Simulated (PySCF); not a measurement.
# C₅H₈Si: core binding energies at several levels of theory, part 3 of 4

PySCF 2.14.0. Atoms count from 0.

## (6) X-ray photoelectron lines: HF, X2C

The job: settings as JSON, then the geometry in Å.

```
{"job": {"kind": "xps", "xc": "HF"}, "charge": 0, "multiplicity": 1}
C     -2.865593     0.200017     0.180761
C     -1.582496     0.581998     0.170021
Si    -0.165566    -0.604134    -0.091257
C      1.189345    -0.118948    -1.281219
C      2.081015    -0.061227    -0.267995
C      1.374071    -0.412692     1.027260
H     -3.688503     0.907854     0.330587
H     -3.154092    -0.848432     0.038605
H     -1.353223     1.646583     0.313220
H     -0.749912    -1.978817    -0.211366
H      1.384392     0.082046    -2.337079
H      3.149160     0.195495    -0.342882
H      1.359808     0.401774     1.770581
H      1.760037    -1.318547     1.523694
```

Method: delta-SCF UKS HF, pcX-2 on the ionised atom, pcseg-1 elsewhere, spin-free X2C.

Standard output:

```text
ground state, core basis on atom 0 (C), 159 functions
  cycle   1  E = -483.36942079  |g| = 3.94e-01
  cycle   2  E = -483.43260669  |g| = 1.25e-01
  cycle   3  E = -483.43807672  |g| = 6.10e-02
  cycle   4  E = -483.43916615  |g| = 8.34e-03
  cycle   5  E = -483.43919352  |g| = 2.54e-03
  cycle   6  E = -483.43919693  |g| = 7.47e-04
  cycle   7  E = -483.43919729  |g| = 2.00e-04
  E(ground) = -483.43919729 Eh
hole in C 1s of atom 0
  cycle   1  E = -472.18826989  |g| = 1.49e+00
  cycle   2  E = -472.50544452  |g| = 8.76e-01
  cycle   3  E = -472.75961955  |g| = 1.25e-01
  cycle   4  E = -472.76811338  |g| = 3.90e-02
  cycle   5  E = -472.76953551  |g| = 2.27e-02
  cycle   6  E = -472.77103715  |g| = 1.51e-02
  cycle   7  E = -472.77202261  |g| = 1.19e-02
  cycle   8  E = -472.77273359  |g| = 9.17e-03
  cycle   9  E = -472.77346246  |g| = 4.05e-03
  cycle  10  E = -472.77357838  |g| = 1.41e-03
  cycle  11  E = -472.77358457  |g| = 6.14e-04
  cycle  12  E = -472.77358544  |g| = 2.47e-04
  E(ion) = -472.77358544 Eh   <S^2> = 0.9439   hole on atom = 1.000   binding energy = 290.226 eV
ground state, core basis on atom 1 (C), 159 functions
  cycle   1  E = -483.44113118  |g| = 2.65e-02
  cycle   2  E = -483.44120093  |g| = 5.17e-03
  cycle   3  E = -483.44120657  |g| = 3.07e-03
  cycle   4  E = -483.44120885  |g| = 3.23e-04
  E(ground) = -483.44120885 Eh
hole in C 1s of atom 1
  cycle   1  E = -472.21397409  |g| = 1.50e+00
  cycle   2  E = -472.51320113  |g| = 8.98e-01
  cycle   3  E = -472.78439515  |g| = 1.33e-01
  cycle   4  E = -472.79299792  |g| = 3.60e-02
  cycle   5  E = -472.79418752  |g| = 2.11e-02
  cycle   6  E = -472.79551934  |g| = 1.56e-02
  cycle   7  E = -472.79664831  |g| = 1.26e-02
  cycle   8  E = -472.79754538  |g| = 1.00e-02
  cycle   9  E = -472.79849202  |g| = 4.58e-03
  cycle  10  E = -472.79863995  |g| = 1.42e-03
  cycle  11  E = -472.79864785  |g| = 5.42e-04
  cycle  12  E = -472.79864856  |g| = 2.99e-04
  E(ion) = -472.79864856 Eh   <S^2> = 0.9683   hole on atom = 1.000   binding energy = 289.599 eV
ground state, core basis on atom 2 (Si), 170 functions
  cycle   1  E = -483.51054643  |g| = 7.43e-02
  cycle   2  E = -483.51081356  |g| = 9.09e-03
  cycle   3  E = -483.51083152  |g| = 3.42e-03
  cycle   4  E = -483.51083484  |g| = 8.31e-04
  cycle   5  E = -483.51083522  |g| = 2.61e-04
  E(ground) = -483.51083522 Eh
hole in Si 1s of atom 2
  cycle   1  E = -414.57642795  |g| = 4.32e+00
  cycle   2  E = -415.49780418  |g| = 1.04e+00
  cycle   3  E = -415.62739767  |g| = 1.34e-01
  cycle   4  E = -415.63474900  |g| = 4.39e-02
  cycle   5  E = -415.63579437  |g| = 9.09e-03
  cycle   6  E = -415.63587773  |g| = 4.29e-03
  cycle   7  E = -415.63590655  |g| = 2.00e-03
  cycle   8  E = -415.63591762  |g| = 1.28e-03
  cycle   9  E = -415.63592323  |g| = 9.21e-04
  cycle  10  E = -415.63592773  |g| = 7.31e-04
  cycle  11  E = -415.63593027  |g| = 6.83e-04
  cycle  12  E = -415.63593326  |g| = 6.49e-04
  cycle  13  E = -415.63594503  |g| = 5.21e-04
  cycle  14  E = -415.63595622  |g| = 3.66e-04
  E(ion) = -415.63595622 Eh   <S^2> = 0.7588   hole on atom = 1.000   binding energy = 1846.970 eV
hole in Si 2p of atom 2
  cycle   1  E = -479.28897819  |g| = 1.22e+00
  cycle   2  E = -479.56266676  |g| = 4.52e-01
  cycle   3  E = -479.61571274  |g| = 5.86e-02
  cycle   4  E = -479.61753474  |g| = 2.45e-02
  cycle   5  E = -479.61794079  |g| = 7.49e-03
  cycle   6  E = -479.61802467  |g| = 4.14e-03
  cycle   7  E = -479.61805957  |g| = 1.94e-03
  cycle   8  E = -479.61806968  |g| = 1.13e-03
  cycle   9  E = -479.61807388  |g| = 7.24e-04
  cycle  10  E = -479.61807617  |g| = 5.97e-04
  cycle  11  E = -479.61807766  |g| = 5.57e-04
  cycle  12  E = -479.61808055  |g| = 5.07e-04
  cycle  13  E = -479.61808651  |g| = 4.08e-04
  E(ion) = -479.61808651 Eh   <S^2> = 0.7606   hole on atom = 1.002   binding energy = 105.927 eV
  2p3/2 = 105.720 eV   2p1/2 = 106.314 eV
ground state, core basis on atom 3 (C), 159 functions
  cycle   1  E = -483.44246414  |g| = 2.93e-02
  cycle   2  E = -483.44259401  |g| = 5.45e-03
  cycle   3  E = -483.44260425  |g| = 2.50e-03
  cycle   4  E = -483.44260626  |g| = 5.61e-04
  cycle   5  E = -483.44260648  |g| = 1.78e-04
  E(ground) = -483.44260648 Eh
hole in C 1s of atom 3
  cycle   1  E = -472.22725234  |g| = 1.50e+00
  cycle   2  E = -472.52106728  |g| = 9.15e-01
  cycle   3  E = -472.80440912  |g| = 1.34e-01
  cycle   4  E = -472.81311838  |g| = 3.85e-02
  cycle   5  E = -472.81435767  |g| = 2.10e-02
  cycle   6  E = -472.81556715  |g| = 1.44e-02
  cycle   7  E = -472.81656420  |g| = 1.03e-02
  cycle   8  E = -472.81719868  |g| = 7.17e-03
  cycle   9  E = -472.81761149  |g| = 3.52e-03
  cycle  10  E = -472.81769956  |g| = 1.22e-03
  cycle  11  E = -472.81770466  |g| = 5.45e-04
  cycle  12  E = -472.81770561  |g| = 3.66e-04
  E(ion) = -472.81770561 Eh   <S^2> = 0.9154   hole on atom = 1.000   binding energy = 289.118 eV
ground state, core basis on atom 4 (C), 159 functions
  cycle   1  E = -483.44279911  |g| = 2.89e-02
  cycle   2  E = -483.44289750  |g| = 7.67e-03
  cycle   3  E = -483.44290954  |g| = 4.11e-03
  cycle   4  E = -483.44291367  |g| = 3.48e-04
  E(ground) = -483.44291367 Eh
hole in C 1s of atom 4
  cycle   1  E = -472.18973994  |g| = 1.50e+00
  cycle   2  E = -472.45914126  |g| = 9.53e-01
  cycle   3  E = -472.76391968  |g| = 1.42e-01
  cycle   4  E = -472.77441366  |g| = 4.25e-02
  cycle   5  E = -472.77606671  |g| = 2.48e-02
  cycle   6  E = -472.77774894  |g| = 1.84e-02
  cycle   7  E = -472.77934116  |g| = 1.50e-02
  cycle   8  E = -472.78069777  |g| = 1.23e-02
  cycle   9  E = -472.78210067  |g| = 6.31e-03
  cycle  10  E = -472.78241525  |g| = 2.07e-03
  cycle  11  E = -472.78242506  |g| = 9.43e-04
  cycle  12  E = -472.78242843  |g| = 3.97e-04
  E(ion) = -472.78242843 Eh   <S^2> = 1.0399   hole on atom = 1.000   binding energy = 290.087 eV
ground state, core basis on atom 5 (C), 159 functions
  cycle   1  E = -483.44099141  |g| = 2.74e-02
  cycle   2  E = -483.44107861  |g| = 5.09e-03
  cycle   3  E = -483.44108572  |g| = 2.49e-03
  cycle   4  E = -483.44108736  |g| = 4.17e-04
  E(ground) = -483.44108736 Eh
hole in C 1s of atom 5
  cycle   1  E = -472.22428972  |g| = 1.50e+00
  cycle   2  E = -472.56364624  |g| = 8.19e-01
  cycle   3  E = -472.78960482  |g| = 1.14e-01
  cycle   4  E = -472.79542361  |g| = 2.80e-02
  cycle   5  E = -472.79606536  |g| = 1.62e-02
  cycle   6  E = -472.79652299  |g| = 8.94e-03
  cycle   7  E = -472.79672447  |g| = 3.73e-03
  cycle   8  E = -472.79676038  |g| = 2.09e-03
  cycle   9  E = -472.79677602  |g| = 1.70e-03
  cycle  10  E = -472.79678829  |g| = 1.65e-03
  cycle  11  E = -472.79680323  |g| = 1.60e-03
  cycle  12  E = -472.79684572  |g| = 1.49e-03
  cycle  13  E = -472.79699661  |g| = 9.22e-04
  cycle  14  E = -472.79701544  |g| = 4.17e-04
  E(ion) = -472.79701544 Eh   <S^2> = 0.8265   hole on atom = 1.000   binding energy = 289.640 eV
```

Wall time 45 s (1 thread of Arm Neoverse V1, shared host); peak memory 0.55 GiB.

The holes in one table. −ε is the ground-state orbital energy:

```
       hole  stands for                                     environment  ΔSCF (eV; 2p as the shell's mean)  −ε (eV)   ⟨S²⟩
  C1s on C0          C0                            terminal =CH2 carbon                  290.23 (doubtful)    306.2  0.944
  C1s on C1          C1                                       alkene CH                  289.60 (doubtful)    305.5  0.968
Si1s on Si2         Si2  silicon bonded to 3 C, H, in a 4-membered ring                            1846.97   1875.8  0.759
Si2p on Si2         Si2  silicon bonded to 3 C, H, in a 4-membered ring                             105.92    114.9  0.761
  C1s on C3          C3                                       alkene CH                  289.12 (doubtful)    305.2  0.915
  C1s on C4          C4                                       alkene CH                  290.09 (doubtful)    306.2  1.040
  C1s on C5          C5                    allylic sp3 CH2 bonded to Si                             289.64    305.2  0.826
```

Doubtful: the ion did not converge, its hole moved, or its ⟨S²⟩ is well above 0.75.

With the spin-orbit splitting: Si2 2p3/2 105.72, 2p1/2 106.31 eV. The table gives each 2p level as the mean over the whole 2p shell (two parts 2p3/2, one part 2p1/2), which differs a little from the single hole in the log.

## (7) X-ray photoelectron lines: SCAN, X2C

Settings changed since step 6:

```diff
@@ -1,2 +1,2 @@
-{"job": {"kind": "xps", "xc": "HF"}, "charge": 0, "multiplicity": 1}
+{"job": {"kind": "xps", "basis": "pcX-1"}, "charge": 0, "multiplicity": 1}
 C     -2.865593     0.200017     0.180761
```

Method: delta-SCF UKS SCAN, pcX-1 on the ionised atom, pcseg-1 elsewhere, spin-free X2C.

Standard output:

```text
ground state, core basis on atom 0 (C), 138 functions
  cycle   1  E = -485.14956806  |g| = 5.53e-01
  cycle   2  E = -485.07864642  |g| = 7.25e-01
  cycle   3  E = -485.23264451  |g| = 1.07e-01
  cycle   4  E = -485.23529387  |g| = 5.44e-02
  cycle   5  E = -485.23604388  |g| = 1.51e-02
  cycle   6  E = -485.23610427  |g| = 5.01e-03
  cycle   7  E = -485.23611094  |g| = 1.67e-03
  cycle   8  E = -485.23611129  |g| = 9.88e-04
  cycle   9  E = -485.23611159  |g| = 2.21e-04
  E(ground) = -485.27846305 Eh
hole in C 1s of atom 0
  cycle   1  E = -473.98192748  |g| = 1.50e+00
  cycle   2  E = -472.04805806  |g| = 2.11e+00
  cycle   3  E = -474.13085043  |g| = 8.13e-01
  cycle   4  E = -474.48961131  |g| = 3.83e-01
  cycle   5  E = -474.54654688  |g| = 1.87e-01
  cycle   6  E = -474.56134090  |g| = 6.76e-02
  cycle   7  E = -474.56383833  |g| = 2.39e-02
  cycle   8  E = -474.56416234  |g| = 8.64e-03
  cycle   9  E = -474.56421476  |g| = 3.71e-03
  cycle  10  E = -474.56423091  |g| = 1.60e-03
  cycle  11  E = -474.56423550  |g| = 1.13e-03
  cycle  12  E = -474.56423705  |g| = 6.48e-04
  cycle  13  E = -474.56423696  |g| = 2.58e-04
  E(ion) = -474.60556858 Eh   <S^2> = 0.7916   hole on atom = 1.000   binding energy = 290.424 eV
ground state, core basis on atom 1 (C), 138 functions
  cycle   1  E = -485.23488110  |g| = 6.12e-02
  cycle   2  E = -485.23120170  |g| = 1.30e-01
  cycle   3  E = -485.23578991  |g| = 6.90e-03
  cycle   4  E = -485.23579960  |g| = 4.49e-03
  cycle   5  E = -485.23580305  |g| = 2.19e-03
  cycle   6  E = -485.23580442  |g| = 3.70e-04
  E(ground) = -485.27833760 Eh
hole in C 1s of atom 1
  cycle   1  E = -473.99606543  |g| = 1.51e+00
  cycle   2  E = -471.64245934  |g| = 2.22e+00
  cycle   3  E = -474.10514302  |g| = 8.42e-01
  cycle   4  E = -474.51816533  |g| = 3.50e-01
  cycle   5  E = -474.55988791  |g| = 1.88e-01
  cycle   6  E = -474.57645429  |g| = 5.27e-02
  cycle   7  E = -474.57815873  |g| = 1.23e-02
  cycle   8  E = -474.57827815  |g| = 7.10e-03
  cycle   9  E = -474.57831500  |g| = 5.51e-03
  cycle  10  E = -474.57834779  |g| = 2.41e-03
  cycle  11  E = -474.57836245  |g| = 1.79e-03
  cycle  12  E = -474.57837176  |g| = 1.01e-03
  cycle  13  E = -474.57837547  |g| = 5.26e-04
  cycle  14  E = -474.57837645  |g| = 2.11e-04
  E(ion) = -474.61971032 Eh   <S^2> = 0.8050   hole on atom = 1.000   binding energy = 290.036 eV
ground state, core basis on atom 2 (Si), 150 functions
  cycle   1  E = -485.33377021  |g| = 1.84e-01
  cycle   2  E = -485.33270779  |g| = 7.74e-02
  cycle   3  E = -485.33073646  |g| = 1.11e-01
  cycle   4  E = -485.33421031  |g| = 1.18e-02
  cycle   5  E = -485.33423851  |g| = 4.85e-03
  cycle   6  E = -485.33424323  |g| = 1.11e-03
  cycle   7  E = -485.33424492  |g| = 2.38e-04
  E(ground) = -485.33398064 Eh
hole in Si 1s of atom 2
  cycle   1  E = -416.41549738  |g| = 4.35e+00
  cycle   2  E = -416.36483983  |g| = 2.19e+00
  cycle   3  E = -416.84222668  |g| = 9.98e-01
  cycle   4  E = -417.33352353  |g| = 4.97e-01
  cycle   5  E = -417.45191043  |g| = 2.22e-01
  cycle   6  E = -417.47951000  |g| = 4.00e-02
  cycle   7  E = -417.47989521  |g| = 3.02e-02
  cycle   8  E = -417.48036534  |g| = 1.02e-02
  cycle   9  E = -417.48041839  |g| = 3.78e-03
  cycle  10  E = -417.48042710  |g| = 7.79e-04
  cycle  11  E = -417.48042676  |g| = 4.41e-04
  E(ion) = -417.48822656 Eh   <S^2> = 0.7524   hole on atom = 1.000   binding energy = 1846.177 eV
hole in Si 2p of atom 2
  cycle   1  E = -481.07262118  |g| = 1.24e+00
  cycle   2  E = -480.79308594  |g| = 1.21e+00
  cycle   3  E = -481.28490879  |g| = 4.35e-01
  cycle   4  E = -481.38114369  |g| = 1.97e-01
  cycle   5  E = -481.39994779  |g| = 7.00e-02
  cycle   6  E = -481.40265065  |g| = 1.94e-02
  cycle   7  E = -481.40284704  |g| = 7.50e-03
  cycle   8  E = -481.40286644  |g| = 4.76e-03
  cycle   9  E = -481.40288034  |g| = 6.71e-04
  cycle  10  E = -481.40287985  |g| = 3.52e-04
  E(ion) = -481.41409225 Eh   <S^2> = 0.7518   hole on atom = 1.002   binding energy = 106.666 eV
  2p3/2 = 106.450 eV   2p1/2 = 107.071 eV
ground state, core basis on atom 3 (C), 138 functions
  cycle   1  E = -485.23556316  |g| = 4.72e-02
  cycle   2  E = -485.23484359  |g| = 6.84e-02
  cycle   3  E = -485.23602660  |g| = 1.82e-02
  cycle   4  E = -485.23611569  |g| = 4.94e-03
  cycle   5  E = -485.23612249  |g| = 1.91e-03
  cycle   6  E = -485.23612312  |g| = 4.60e-04
  E(ground) = -485.27856947 Eh
hole in C 1s of atom 3
  cycle   1  E = -474.00761765  |g| = 1.51e+00
  cycle   2  E = -471.66805162  |g| = 2.20e+00
  cycle   3  E = -473.86113491  |g| = 1.06e+00
  cycle   4  E = -474.54599439  |g| = 3.21e-01
  cycle   5  E = -474.56356825  |g| = 2.45e-01
  cycle   6  E = -474.59507278  |g| = 4.47e-02
  cycle   7  E = -474.59601425  |g| = 2.14e-02
  cycle   8  E = -474.59624590  |g| = 9.65e-03
  cycle   9  E = -474.59630985  |g| = 2.99e-03
  cycle  10  E = -474.59632250  |g| = 2.16e-03
  cycle  11  E = -474.59632907  |g| = 1.20e-03
  cycle  12  E = -474.59633112  |g| = 4.53e-04
  E(ion) = -474.63778855 Eh   <S^2> = 0.7907   hole on atom = 1.000   binding energy = 289.550 eV
ground state, core basis on atom 4 (C), 138 functions
  cycle   1  E = -485.23570442  |g| = 5.66e-02
  cycle   2  E = -485.23241302  |g| = 1.23e-01
  cycle   3  E = -485.23646168  |g| = 7.53e-03
  cycle   4  E = -485.23647229  |g| = 5.35e-03
  cycle   5  E = -485.23648148  |g| = 1.43e-03
  cycle   6  E = -485.23647988  |g| = 5.81e-04
  cycle   7  E = -485.23647935  |g| = 1.05e-04
  E(ground) = -485.27895149 Eh
hole in C 1s of atom 4
  cycle   1  E = -473.97578041  |g| = 1.51e+00
  cycle   2  E = -471.64621249  |g| = 2.27e+00
  cycle   3  E = -473.96506421  |g| = 9.45e-01
  cycle   4  E = -474.48557278  |g| = 3.96e-01
  cycle   5  E = -474.52655592  |g| = 2.58e-01
  cycle   6  E = -474.55794334  |g| = 7.96e-02
  cycle   7  E = -474.56133793  |g| = 2.33e-02
  cycle   8  E = -474.56162276  |g| = 1.16e-02
  cycle   9  E = -474.56173079  |g| = 4.99e-03
  cycle  10  E = -474.56177001  |g| = 3.13e-03
  cycle  11  E = -474.56178750  |g| = 1.84e-03
  cycle  12  E = -474.56179892  |g| = 1.03e-03
  cycle  13  E = -474.56180222  |g| = 5.29e-04
  cycle  14  E = -474.56180200  |g| = 2.09e-04
  E(ion) = -474.60329714 Eh   <S^2> = 0.8107   hole on atom = 1.000   binding energy = 290.499 eV
ground state, core basis on atom 5 (C), 138 functions
  cycle   1  E = -485.23513227  |g| = 4.50e-02
  cycle   2  E = -485.23431681  |g| = 7.02e-02
  cycle   3  E = -485.23554544  |g| = 1.30e-02
  cycle   4  E = -485.23558182  |g| = 6.29e-03
  cycle   5  E = -485.23559526  |g| = 8.87e-04
  cycle   6  E = -485.23559594  |g| = 3.89e-04
  E(ground) = -485.27774012 Eh
hole in C 1s of atom 5
  cycle   1  E = -474.00394712  |g| = 1.51e+00
  cycle   2  E = -473.17311286  |g| = 1.89e+00
  cycle   3  E = -474.48699151  |g| = 4.38e-01
  cycle   4  E = -474.51319547  |g| = 3.47e-01
  cycle   5  E = -474.58042507  |g| = 7.37e-02
  cycle   6  E = -474.58289090  |g| = 2.73e-02
  cycle   7  E = -474.58329373  |g| = 8.82e-03
  cycle   8  E = -474.58332735  |g| = 6.36e-03
  cycle   9  E = -474.58335591  |g| = 1.74e-03
  cycle  10  E = -474.58336101  |g| = 1.28e-03
  cycle  11  E = -474.58336573  |g| = 9.61e-04
  cycle  12  E = -474.58336969  |g| = 7.21e-04
  cycle  13  E = -474.58337372  |g| = 4.86e-04
  E(ion) = -474.62391160 Eh   <S^2> = 0.7704   hole on atom = 1.000   binding energy = 289.905 eV
```

It took 51 s on 1 thread of Arm Neoverse V1, shared host; peak memory 0.55 GiB.

Binding energies by hole, beside the orbital energy of the ground state; the difference holds orbital relaxation and, for a density functional, its self-interaction error:

```
       hole  stands for                                     environment  ΔSCF (eV; 2p as the shell's mean)  −ε (eV)   ⟨S²⟩
  C1s on C0          C0                            terminal =CH2 carbon                             290.42    273.9  0.792
  C1s on C1          C1                                       alkene CH                             290.04    273.5  0.805
Si1s on Si2         Si2  silicon bonded to 3 C, H, in a 4-membered ring                            1846.18   1793.2  0.752
Si2p on Si2         Si2  silicon bonded to 3 C, H, in a 4-membered ring                             106.66     96.0  0.752
  C1s on C3          C3                                       alkene CH                             289.55    273.2  0.791
  C1s on C4          C4                                       alkene CH                             290.50    274.0  0.811
  C1s on C5          C5                    allylic sp3 CH2 bonded to Si                             289.91    273.3  0.770
```

With the spin-orbit splitting: Si2 2p3/2 106.45, 2p1/2 107.07 eV. The table gives each 2p level as the mean over the whole 2p shell (two parts 2p3/2, one part 2p1/2), which differs a little from the single hole in the log.

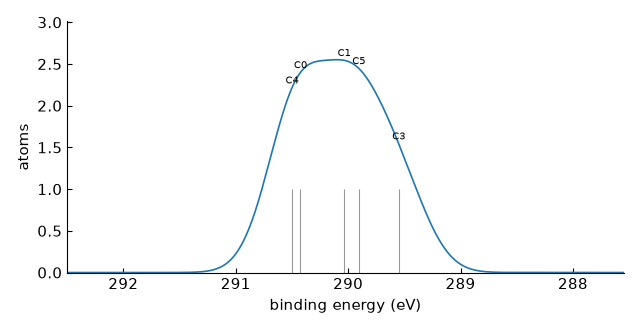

The C1s photoelectron lines, weighted by the number of atoms. Lines are broadened to a width of 0.60 eV (Gaussian).

(Part 3 of 4 ends here.)
